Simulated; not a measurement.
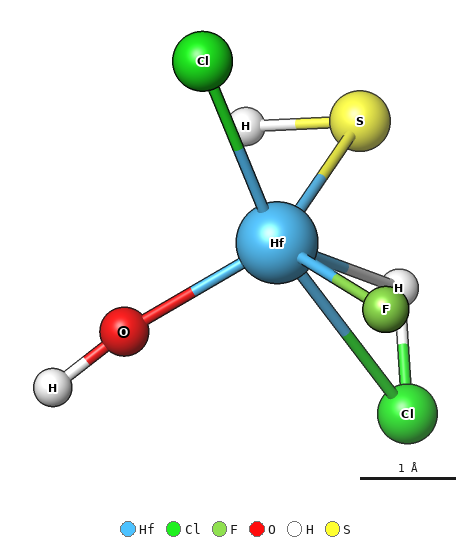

Figure 1. The input geometry (ball-and-stick view, seen at a tilt). Sticks mark near contacts.

**HfH$_{3}$SCl$_{2}$OF: molecular dynamics (part 1 of 3)**

HfH$_{3}$SCl$_{2}$OF, computed with RKS B3LYP-D4/def2-SVP.

It belongs to a series of runs on one base structure; here: dynamics from the highest image of the converged band.

The input:
```yaml
crystal:
  periodic: [false, false, false]
  atoms:
    - { symbol: Hf, position_ang: [0.24704, -0.510485, -0.308817] }
    - { symbol: Cl, position_ang: [1.097098, 0.196336, 2.271198] }
    - { symbol: F, position_ang: [1.805668, 0.458766, -0.844725] }
    - { symbol: O, position_ang: [-1.353882, 0.477244, -0.019713] }
    - { symbol: H, position_ang: [-2.033345, 1.153906, 0.013899] }
    - { symbol: Cl, position_ang: [-0.214145, -1.626443, -2.343241] }
    - { symbol: S, position_ang: [0.332597, -2.670771, 1.163767] }
    - { symbol: H, position_ang: [-1.004538, -2.649193, 1.389143] }
    - { symbol: H, position_ang: [0.763308, -1.217361, 2.16709] }
basis:
  gaussian: { orbitals: def2-SVP }
hamiltonian:
  xc: b3lyp
  dispersion: d4
md:
  timestep: 0.5
  n_steps: 200
  ensemble: nve
  temperature: 100.0
  initial_velocities: maxwell_boltzmann
  seed: 5844
```

Run on 4 threads of Arm Neoverse N1, 60 GiB of memory available, shared host.

Run as:
```bash
dft run input.yaml --threads 4 --pin off --max-ram 5120MiB --backend cpu --events-out ev --progress --plain --runs-dir out
```

Output:
```
Engine: dft, aarch64-unknown-linux-gnu
Functional definition: B3LYP
  parameter a0 = 0.2
  parameter ax = 0.72
  parameter ac = 0.81
  exchange = (1 - a0 - ax)*slater_x + ax*b88_x + a0*exact_x
  correlation = (1 - ac)*vwn_rpa_c + ac*lyp_c
1301 factors; integrals over basis functions are off by at most 3.5e-4 eV
mean field evaluation 1: about -41986.6317 eV, gradient 6.8e1 eV
mean field evaluation 2: about -41923.3718 eV, gradient 1.9e2 eV
mean field evaluation 4: about -41994.6896 eV, gradient 9.0e0 eV
mean field evaluation 8: about -41994.8933 eV, gradient 7.8e-1 eV
mean field evaluation 16: about -41994.8947 eV, gradient 7.8e-5 eV
mean field -41994.89466684 eV, -1543.2839138444 hartree, gradient 7.8e-5 eV, S^2 0.000000; 0 other end points of the search recorded, 0 dependent functions left out
the calculation of the forces begins
reference -41994.89500883 eV, -1543.2839264124 hartree; 41, 41 occupied and 88, 88 virtual orbitals, 1301 factors
md step     0: t =     0.00 fs  T =   100.0 K  F+E_penalty+E_count = -41995.33840181 eV  E_kin = 0.090482 eV  conserved = -41995.24791981 eV  (29 SCF iters)
these checks for a lower state are left out or cut short: starts, cluster_reference, orbital_swaps, neighbouring_geometries, increment
1301 factors; integrals over basis functions are off by at most 3.4e-4 eV
mean field -41994.89401373 eV, -1543.2838898430 hartree, gradient 1.1e-5 eV, S^2 0.000000; 0 other end points of the search recorded, 0 dependent functions left out
the calculation of the forces begins
reference -41994.89435574 eV, -1543.2839024116 hartree; 41, 41 occupied and 88, 88 virtual orbitals, 1301 factors
md step     1: t =     0.50 fs  T =    99.2 K  F+E_penalty+E_count = -41995.33761861 eV  E_kin = 0.089721 eV  conserved = -41995.24789779 eV  (34 SCF iters, 3 dispersion substeps)
[... from here on the SCF iterations and repeated set-up lines of each step are left out, up to the last step ...]
md step     2: t =     1.00 fs  T =    97.0 K  F+E_penalty+E_count = -41995.33558519 eV  E_kin = 0.087736 eV  conserved = -41995.24784944 eV  (34 SCF iters, 3 dispersion substeps)
md step     3: t =     1.50 fs  T =    94.2 K  F+E_penalty+E_count = -41995.33304407 eV  E_kin = 0.085245 eV  conserved = -41995.24779943 eV  (34 SCF iters, 3 dispersion substeps)
md step     4: t =     2.00 fs  T =    91.7 K  F+E_penalty+E_count = -41995.33077076 eV  E_kin = 0.083000 eV  conserved = -41995.24777066 eV  (34 SCF iters, 3 dispersion substeps)
md step     5: t =     2.50 fs  T =    90.0 K  F+E_penalty+E_count = -41995.32921383 eV  E_kin = 0.081439 eV  conserved = -41995.24777506 eV  (34 SCF iters, 3 dispersion substeps)
md step     6: t =     3.00 fs  T =    89.0 K  F+E_penalty+E_count = -41995.32830627 eV  E_kin = 0.080497 eV  conserved = -41995.24780937 eV  (33 SCF iters, 3 dispersion substeps)
md step     7: t =     3.50 fs  T =    88.0 K  F+E_penalty+E_count = -41995.32751732 eV  E_kin = 0.079661 eV  conserved = -41995.24785630 eV  (33 SCF iters, 3 dispersion substeps)
md step     8: t =     4.00 fs  T =    86.5 K  F+E_penalty+E_count = -41995.32612563 eV  E_kin = 0.078235 eV  conserved = -41995.24789090 eV  (34 SCF iters, 3 dispersion substeps)
md step     9: t =     4.50 fs  T =    83.7 K  F+E_penalty+E_count = -41995.32360888 eV  E_kin = 0.075717 eV  conserved = -41995.24789173 eV  (34 SCF iters, 3 dispersion substeps)
md step    10: t =     5.00 fs  T =    79.7 K  F+E_penalty+E_count = -41995.31997152 eV  E_kin = 0.072118 eV  conserved = -41995.24785349 eV  (34 SCF iters, 3 dispersion substeps)
md step    11: t =     5.50 fs  T =    75.2 K  F+E_penalty+E_count = -41995.31581836 eV  E_kin = 0.068025 eV  conserved = -41995.24779326 eV  (34 SCF iters, 3 dispersion substeps)
md step    12: t =     6.00 fs  T =    71.1 K  F+E_penalty+E_count = -41995.31208308 eV  E_kin = 0.064339 eV  conserved = -41995.24774392 eV  (34 SCF iters, 3 dispersion substeps)
md step    13: t =     6.50 fs  T =    68.3 K  F+E_penalty+E_count = -41995.30952547 eV  E_kin = 0.061791 eV  conserved = -41995.24773400 eV  (34 SCF iters, 3 dispersion substeps)
md step    14: t =     7.00 fs  T =    66.9 K  F+E_penalty+E_count = -41995.30829944 eV  E_kin = 0.060531 eV  conserved = -41995.24776820 eV  (34 SCF iters, 3 dispersion substeps)
md step    15: t =     7.50 fs  T =    66.4 K  F+E_penalty+E_count = -41995.30788207 eV  E_kin = 0.060058 eV  conserved = -41995.24782408 eV  (34 SCF iters, 3 dispersion substeps)
md step    16: t =     8.00 fs  T =    65.8 K  F+E_penalty+E_count = -41995.30741246 eV  E_kin = 0.059545 eV  conserved = -41995.24786787 eV  (34 SCF iters, 3 dispersion substeps)
md step    17: t =     8.50 fs  T =    64.5 K  F+E_penalty+E_count = -41995.30620671 eV  E_kin = 0.058331 eV  conserved = -41995.24787597 eV  (30 SCF iters, 3 dispersion substeps)
md step    18: t =     9.00 fs  T =    62.2 K  F+E_penalty+E_count = -41995.30412405 eV  E_kin = 0.056277 eV  conserved = -41995.24784710 eV  (34 SCF iters, 3 dispersion substeps)
md step    19: t =     9.50 fs  T =    59.5 K  F+E_penalty+E_count = -41995.30159797 eV  E_kin = 0.053799 eV  conserved = -41995.24779889 eV  (34 SCF iters, 3 dispersion substeps)
md step    20: t =    10.00 fs  T =    57.0 K  F+E_penalty+E_count = -41995.29936833 eV  E_kin = 0.051612 eV  conserved = -41995.24775665 eV  (35 SCF iters, 3 dispersion substeps)
md step    21: t =    10.50 fs  T =    55.6 K  F+E_penalty+E_count = -41995.29808852 eV  E_kin = 0.050347 eV  conserved = -41995.24774103 eV  (25 SCF iters, 3 dispersion substeps)
md step    22: t =    11.00 fs  T =    55.5 K  F+E_penalty+E_count = -41995.29800020 eV  E_kin = 0.050240 eV  conserved = -41995.24775996 eV  (25 SCF iters, 3 dispersion substeps)
md step    23: t =    11.50 fs  T =    56.4 K  F+E_penalty+E_count = -41995.29880750 eV  E_kin = 0.051002 eV  conserved = -41995.24780592 eV  (25 SCF iters, 3 dispersion substeps)
md step    24: t =    12.00 fs  T =    57.4 K  F+E_penalty+E_count = -41995.29979695 eV  E_kin = 0.051939 eV  conserved = -41995.24785834 eV  (26 SCF iters, 3 dispersion substeps)
md step    25: t =    12.50 fs  T =    57.8 K  F+E_penalty+E_count = -41995.30016116 eV  E_kin = 0.052270 eV  conserved = -41995.24789158 eV  (34 SCF iters, 3 dispersion substeps)
md step    26: t =    13.00 fs  T =    56.9 K  F+E_penalty+E_count = -41995.29939779 eV  E_kin = 0.051511 eV  conserved = -41995.24788679 eV  (34 SCF iters, 3 dispersion substeps)
md step    27: t =    13.50 fs  T =    55.0 K  F+E_penalty+E_count = -41995.29759350 eV  E_kin = 0.049749 eV  conserved = -41995.24784444 eV  (34 SCF iters, 3 dispersion substeps)
md step    28: t =    14.00 fs  T =    52.6 K  F+E_penalty+E_count = -41995.29541123 eV  E_kin = 0.047624 eV  conserved = -41995.24778694 eV  (34 SCF iters, 3 dispersion substeps)
md step    29: t =    14.50 fs  T =    50.8 K  F+E_penalty+E_count = -41995.29373884 eV  E_kin = 0.045991 eV  conserved = -41995.24774817 eV  (35 SCF iters, 3 dispersion substeps)
md step    30: t =    15.00 fs  T =    50.2 K  F+E_penalty+E_count = -41995.29317218 eV  E_kin = 0.045420 eV  conserved = -41995.24775206 eV  (35 SCF iters, 3 dispersion substeps)
md step    31: t =    15.50 fs  T =    50.7 K  F+E_penalty+E_count = -41995.29365623 eV  E_kin = 0.045861 eV  conserved = -41995.24779497 eV  (35 SCF iters, 3 dispersion substeps)
md step    32: t =    16.00 fs  T =    51.6 K  F+E_penalty+E_count = -41995.29453329 eV  E_kin = 0.046684 eV  conserved = -41995.24784961 eV  (34 SCF iters, 3 dispersion substeps)
md step    33: t =    16.50 fs  T =    52.0 K  F+E_penalty+E_count = -41995.29495890 eV  E_kin = 0.047076 eV  conserved = -41995.24788308 eV  (34 SCF iters, 3 dispersion substeps)
md step    34: t =    17.00 fs  T =    51.4 K  F+E_penalty+E_count = -41995.29440529 eV  E_kin = 0.046528 eV  conserved = -41995.24787755 eV  (34 SCF iters, 3 dispersion substeps)
md step    35: t =    17.50 fs  T =    49.8 K  F+E_penalty+E_count = -41995.29294294 eV  E_kin = 0.045105 eV  conserved = -41995.24783783 eV  (34 SCF iters, 3 dispersion substeps)
md step    36: t =    18.00 fs  T =    48.0 K  F+E_penalty+E_count = -41995.29117525 eV  E_kin = 0.043390 eV  conserved = -41995.24778538 eV  (30 SCF iters, 3 dispersion substeps)
md step    37: t =    18.50 fs  T =    46.6 K  F+E_penalty+E_count = -41995.28991072 eV  E_kin = 0.042165 eV  conserved = -41995.24774569 eV  (35 SCF iters, 3 dispersion substeps)
md step    38: t =    19.00 fs  T =    46.4 K  F+E_penalty+E_count = -41995.28976509 eV  E_kin = 0.042028 eV  conserved = -41995.24773690 eV  (35 SCF iters, 3 dispersion substeps)
md step    39: t =    19.50 fs  T =    47.6 K  F+E_penalty+E_count = -41995.29087512 eV  E_kin = 0.043112 eV  conserved = -41995.24776304 eV  (35 SCF iters, 3 dispersion substeps)
md step    40: t =    20.00 fs  T =    49.8 K  F+E_penalty+E_count = -41995.29283436 eV  E_kin = 0.045022 eV  conserved = -41995.24781272 eV  (35 SCF iters, 3 dispersion substeps)
md step    41: t =    20.50 fs  T =    52.0 K  F+E_penalty+E_count = -41995.29487336 eV  E_kin = 0.047010 eV  conserved = -41995.24786312 eV  (35 SCF iters, 3 dispersion substeps)
md step    42: t =    21.00 fs  T =    53.4 K  F+E_penalty+E_count = -41995.29621853 eV  E_kin = 0.048330 eV  conserved = -41995.24788903 eV  (34 SCF iters, 3 dispersion substeps)
md step    43: t =    21.50 fs  T =    53.7 K  F+E_penalty+E_count = -41995.29648095 eV  E_kin = 0.048606 eV  conserved = -41995.24787544 eV  (34 SCF iters, 3 dispersion substeps)
md step    44: t =    22.00 fs  T =    53.1 K  F+E_penalty+E_count = -41995.29587832 eV  E_kin = 0.048049 eV  conserved = -41995.24782897 eV  (34 SCF iters, 3 dispersion substeps)
md step    45: t =    22.50 fs  T =    52.3 K  F+E_penalty+E_count = -41995.29513094 eV  E_kin = 0.047355 eV  conserved = -41995.24777628 eV  (34 SCF iters, 3 dispersion substeps)
md step    46: t =    23.00 fs  T =    52.3 K  F+E_penalty+E_count = -41995.29504626 eV  E_kin = 0.047296 eV  conserved = -41995.24775044 eV  (34 SCF iters, 3 dispersion substeps)
md step    47: t =    23.50 fs  T =    53.3 K  F+E_penalty+E_count = -41995.29601589 eV  E_kin = 0.048247 eV  conserved = -41995.24776877 eV  (34 SCF iters, 3 dispersion substeps)
md step    48: t =    24.00 fs  T =    55.2 K  F+E_penalty+E_count = -41995.29775378 eV  E_kin = 0.049933 eV  conserved = -41995.24782058 eV  (34 SCF iters, 3 dispersion substeps)
md step    49: t =    24.50 fs  T =    57.0 K  F+E_penalty+E_count = -41995.29945784 eV  E_kin = 0.051583 eV  conserved = -41995.24787465 eV  (34 SCF iters, 3 dispersion substeps)
md step    50: t =    25.00 fs  T =    57.9 K  F+E_penalty+E_count = -41995.30028273 eV  E_kin = 0.052382 eV  conserved = -41995.24790060 eV  (34 SCF iters, 3 dispersion substeps)
md step    51: t =    25.50 fs  T =    57.4 K  F+E_penalty+E_count = -41995.29980952 eV  E_kin = 0.051923 eV  conserved = -41995.24788615 eV  (33 SCF iters, 3 dispersion substeps)
md step    52: t =    26.00 fs  T =    55.7 K  F+E_penalty+E_count = -41995.29824156 eV  E_kin = 0.050400 eV  conserved = -41995.24784130 eV  (34 SCF iters, 3 dispersion substeps)
md step    53: t =    26.50 fs  T =    53.6 K  F+E_penalty+E_count = -41995.29625943 eV  E_kin = 0.048470 eV  conserved = -41995.24778942 eV  (34 SCF iters, 3 dispersion substeps)
md step    54: t =    27.00 fs  T =    51.8 K  F+E_penalty+E_count = -41995.29466019 eV  E_kin = 0.046905 eV  conserved = -41995.24775486 eV  (30 SCF iters, 3 dispersion substeps)
md step    55: t =    27.50 fs  T =    51.1 K  F+E_penalty+E_count = -41995.29397654 eV  E_kin = 0.046224 eV  conserved = -41995.24775232 eV  (34 SCF iters, 3 dispersion substeps)
md step    56: t =    28.00 fs  T =    51.3 K  F+E_penalty+E_count = -41995.29424264 eV  E_kin = 0.046460 eV  conserved = -41995.24778217 eV  (34 SCF iters, 3 dispersion substeps)
md step    57: t =    28.50 fs  T =    52.1 K  F+E_penalty+E_count = -41995.29499143 eV  E_kin = 0.047162 eV  conserved = -41995.24782968 eV  (34 SCF iters, 3 dispersion substeps)
md step    58: t =    29.00 fs  T =    52.6 K  F+E_penalty+E_count = -41995.29548619 eV  E_kin = 0.047615 eV  conserved = -41995.24787077 eV  (34 SCF iters, 3 dispersion substeps)
md step    59: t =    29.50 fs  T =    52.2 K  F+E_penalty+E_count = -41995.29509763 eV  E_kin = 0.047216 eV  conserved = -41995.24788207 eV  (34 SCF iters, 3 dispersion substeps)
md step    60: t =    30.00 fs  T =    50.6 K  F+E_penalty+E_count = -41995.29366308 eV  E_kin = 0.045809 eV  conserved = -41995.24785366 eV  (34 SCF iters, 3 dispersion substeps)
md step    61: t =    30.50 fs  T =    48.4 K  F+E_penalty+E_count = -41995.29163196 eV  E_kin = 0.043834 eV  conserved = -41995.24779756 eV  (34 SCF iters, 3 dispersion substeps)
md step    62: t =    31.00 fs  T =    46.6 K  F+E_penalty+E_count = -41995.28987304 eV  E_kin = 0.042129 eV  conserved = -41995.24774414 eV  (34 SCF iters, 3 dispersion substeps)
md step    63: t =    31.50 fs  T =    45.8 K  F+E_penalty+E_count = -41995.28920707 eV  E_kin = 0.041482 eV  conserved = -41995.24772459 eV  (34 SCF iters, 3 dispersion substeps)
md step    64: t =    32.00 fs  T =    46.6 K  F+E_penalty+E_count = -41995.28993355 eV  E_kin = 0.042184 eV  conserved = -41995.24774998 eV  (34 SCF iters, 3 dispersion substeps)
md step    65: t =    32.50 fs  T =    48.5 K  F+E_penalty+E_count = -41995.29166388 eV  E_kin = 0.043861 eV  conserved = -41995.24780336 eV  (34 SCF iters, 3 dispersion substeps)
md step    66: t =    33.00 fs  T =    50.5 K  F+E_penalty+E_count = -41995.29357699 eV  E_kin = 0.045725 eV  conserved = -41995.24785177 eV  (34 SCF iters, 3 dispersion substeps)
md step    67: t =    33.50 fs  T =    52.0 K  F+E_penalty+E_count = -41995.29491999 eV  E_kin = 0.047052 eV  conserved = -41995.24786794 eV  (34 SCF iters, 3 dispersion substeps)
md step    68: t =    34.00 fs  T =    52.6 K  F+E_penalty+E_count = -41995.29543006 eV  E_kin = 0.047585 eV  conserved = -41995.24784539 eV  (34 SCF iters, 3 dispersion substeps)
md step    69: t =    34.50 fs  T =    52.7 K  F+E_penalty+E_count = -41995.29544649 eV  E_kin = 0.047649 eV  conserved = -41995.24779776 eV  (34 SCF iters, 3 dispersion substeps)
md step    70: t =    35.00 fs  T =    53.0 K  F+E_penalty+E_count = -41995.29570289 eV  E_kin = 0.047953 eV  conserved = -41995.24774970 eV  (34 SCF iters, 3 dispersion substeps)
md step    71: t =    35.50 fs  T =    54.4 K  F+E_penalty+E_count = -41995.29694702 eV  E_kin = 0.049223 eV  conserved = -41995.24772386 eV  (34 SCF iters, 3 dispersion substeps)
md step    72: t =    36.00 fs  T =    57.3 K  F+E_penalty+E_count = -41995.29958536 eV  E_kin = 0.051854 eV  conserved = -41995.24773183 eV  (29 SCF iters, 3 dispersion substeps)
md step    73: t =    36.50 fs  T =    61.6 K  F+E_penalty+E_count = -41995.30349960 eV  E_kin = 0.055729 eV  conserved = -41995.24777020 eV  (34 SCF iters, 3 dispersion substeps)
md step    74: t =    37.00 fs  T =    66.6 K  F+E_penalty+E_count = -41995.30810134 eV  E_kin = 0.060280 eV  conserved = -41995.24782168 eV  (34 SCF iters, 3 dispersion substeps)
md step    75: t =    37.50 fs  T =    71.6 K  F+E_penalty+E_count = -41995.31260497 eV  E_kin = 0.064744 eV  conserved = -41995.24786143 eV  (34 SCF iters, 3 dispersion substeps)
md step    76: t =    38.00 fs  T =    75.8 K  F+E_penalty+E_count = -41995.31641438 eV  E_kin = 0.068546 eV  conserved = -41995.24786882 eV  (34 SCF iters, 3 dispersion substeps)
md step    77: t =    38.50 fs  T =    79.1 K  F+E_penalty+E_count = -41995.31944419 eV  E_kin = 0.071606 eV  conserved = -41995.24783869 eV  (34 SCF iters, 3 dispersion substeps)
md step    78: t =    39.00 fs  T =    82.2 K  F+E_penalty+E_count = -41995.32219024 eV  E_kin = 0.074402 eV  conserved = -41995.24778831 eV  (34 SCF iters, 3 dispersion substeps)
md step    79: t =    39.50 fs  T =    85.9 K  F+E_penalty+E_count = -41995.32545740 eV  E_kin = 0.077707 eV  conserved = -41995.24775005 eV  (34 SCF iters, 3 dispersion substeps)
md step    80: t =    40.00 fs  T =    90.7 K  F+E_penalty+E_count = -41995.32986246 eV  E_kin = 0.082110 eV  conserved = -41995.24775223 eV  (34 SCF iters, 3 dispersion substeps)
md step    81: t =    40.50 fs  T =    96.8 K  F+E_penalty+E_count = -41995.33540850 eV  E_kin = 0.087609 eV  conserved = -41995.24779914 eV  (34 SCF iters, 3 dispersion substeps)
md step    82: t =    41.00 fs  T =   103.4 K  F+E_penalty+E_count = -41995.34142077 eV  E_kin = 0.093552 eV  conserved = -41995.24786829 eV  (34 SCF iters, 3 dispersion substeps)
md step    83: t =    41.50 fs  T =   109.4 K  F+E_penalty+E_count = -41995.34688985 eV  E_kin = 0.098965 eV  conserved = -41995.24792453 eV  (34 SCF iters, 3 dispersion substeps)
md step    84: t =    42.00 fs  T =   113.9 K  F+E_penalty+E_count = -41995.35099906 eV  E_kin = 0.103055 eV  conserved = -41995.24794372 eV  (34 SCF iters, 3 dispersion substeps)
md step    85: t =    42.50 fs  T =   116.7 K  F+E_penalty+E_count = -41995.35350716 eV  E_kin = 0.105585 eV  conserved = -41995.24792221 eV  (34 SCF iters, 3 dispersion substeps)
md step    86: t =    43.00 fs  T =   118.2 K  F+E_penalty+E_count = -41995.35480995 eV  E_kin = 0.106935 eV  conserved = -41995.24787543 eV  (34 SCF iters, 3 dispersion substeps)
md step    87: t =    43.50 fs  T =   119.2 K  F+E_penalty+E_count = -41995.35570511 eV  E_kin = 0.107879 eV  conserved = -41995.24782624 eV  (34 SCF iters, 3 dispersion substeps)
md step    88: t =    44.00 fs  T =   120.7 K  F+E_penalty+E_count = -41995.35702844 eV  E_kin = 0.109234 eV  conserved = -41995.24779431 eV  (34 SCF iters, 3 dispersion substeps)
md step    89: t =    44.50 fs  T =   123.3 K  F+E_penalty+E_count = -41995.35933884 eV  E_kin = 0.111550 eV  conserved = -41995.24778902 eV  (34 SCF iters, 3 dispersion substeps)
md step    90: t =    45.00 fs  T =   127.1 K  F+E_penalty+E_count = -41995.36277125 eV  E_kin = 0.114965 eV  conserved = -41995.24780593 eV  (30 SCF iters, 3 dispersion substeps)
md step    91: t =    45.50 fs  T =   131.8 K  F+E_penalty+E_count = -41995.36710071 eV  E_kin = 0.119270 eV  conserved = -41995.24783046 eV  (34 SCF iters, 3 dispersion substeps)
md step    92: t =    46.00 fs  T =   137.2 K  F+E_penalty+E_count = -41995.37197496 eV  E_kin = 0.124131 eV  conserved = -41995.24784386 eV  (34 SCF iters, 3 dispersion substeps)
md step    93: t =    46.50 fs  T =   143.0 K  F+E_penalty+E_count = -41995.37720806 eV  E_kin = 0.129374 eV  conserved = -41995.24783366 eV  (34 SCF iters, 3 dispersion substeps)
md step    94: t =    47.00 fs  T =   149.4 K  F+E_penalty+E_count = -41995.38297159 eV  E_kin = 0.135168 eV  conserved = -41995.24780341 eV  (34 SCF iters, 3 dispersion substeps)
md step    95: t =    47.50 fs  T =   156.9 K  F+E_penalty+E_count = -41995.38973503 eV  E_kin = 0.141960 eV  conserved = -41995.24777509 eV  (34 SCF iters, 3 dispersion substeps)
md step    96: t =    48.00 fs  T =   165.9 K  F+E_penalty+E_count = -41995.39792728 eV  E_kin = 0.150149 eV  conserved = -41995.24777795 eV  (34 SCF iters, 3 dispersion substeps)
md step    97: t =    48.50 fs  T =   176.5 K  F+E_penalty+E_count = -41995.40749136 eV  E_kin = 0.159662 eV  conserved = -41995.24782890 eV  (34 SCF iters, 3 dispersion substeps)
md step    98: t =    49.00 fs  T =   187.6 K  F+E_penalty+E_count = -41995.41763321 eV  E_kin = 0.169716 eV  conserved = -41995.24791732 eV  (34 SCF iters, 3 dispersion substeps)
md step    99: t =    49.50 fs  T =   197.8 K  F+E_penalty+E_count = -41995.42698517 eV  E_kin = 0.178976 eV  conserved = -41995.24800874 eV  (34 SCF iters, 3 dispersion substeps)
md step   100: t =    50.00 fs  T =   205.6 K  F+E_penalty+E_count = -41995.43412928 eV  E_kin = 0.186064 eV  conserved = -41995.24806516 eV  (34 SCF iters, 3 dispersion substeps)
md step   101: t =    50.50 fs  T =   210.1 K  F+E_penalty+E_count = -41995.43818149 eV  E_kin = 0.190116 eV  conserved = -41995.24806573 eV  (34 SCF iters, 3 dispersion substeps)
md step   102: t =    51.00 fs  T =   211.2 K  F+E_penalty+E_count = -41995.43912043 eV  E_kin = 0.191106 eV  conserved = -41995.24801490 eV  (34 SCF iters, 3 dispersion substeps)
```

Cost: the B3LYP-D4/def2-SVP dynamics run behind this (9 atoms in its input) took 17 min (wall time) on 4 threads of Arm Neoverse N1. The machine was shared, and the program was a development build.
